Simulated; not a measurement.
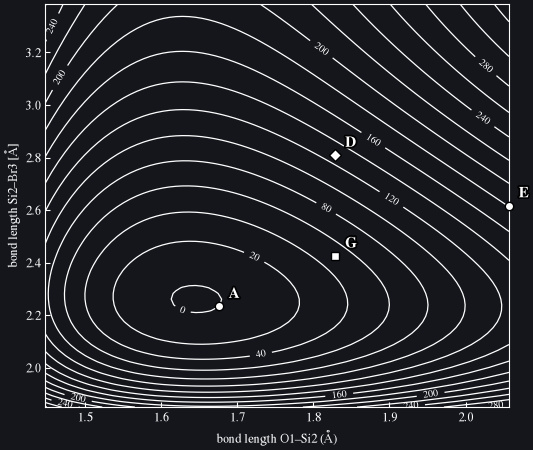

BrH₂OSi, SMILES O[SiH]Br, spin multiplicity 2. The first coordinate is: bond length O1–Si2; the second: bond length Si2–Br3. Nothing is relaxed (all other coordinates rigid). Grid: 9 × 9 points. Points are written as (first, second). All energies are given in kJ/mol relative to the lowest grid point. These are results of UKS B3LYP-D4/def2-TZVP, not measurements.

Drawn: contour lines labelled in kJ/mol, lettered points. Between grid points the surface is interpolated.

Is D the lowest point of the computed grid?

No. D lies 128 kJ/mol above the lowest grid point, which is at (1.676 Å, 2.234 Å).

Rank the lettered points by energy, lowest first.

A (0 kJ/mol), G (51 kJ/mol), D (128 kJ/mol), E (181 kJ/mol).

The run behind this (5 atoms in its input) took 13 min of wall time on one thread of Arm Neoverse V1. The host was shared, and the program was a development build.
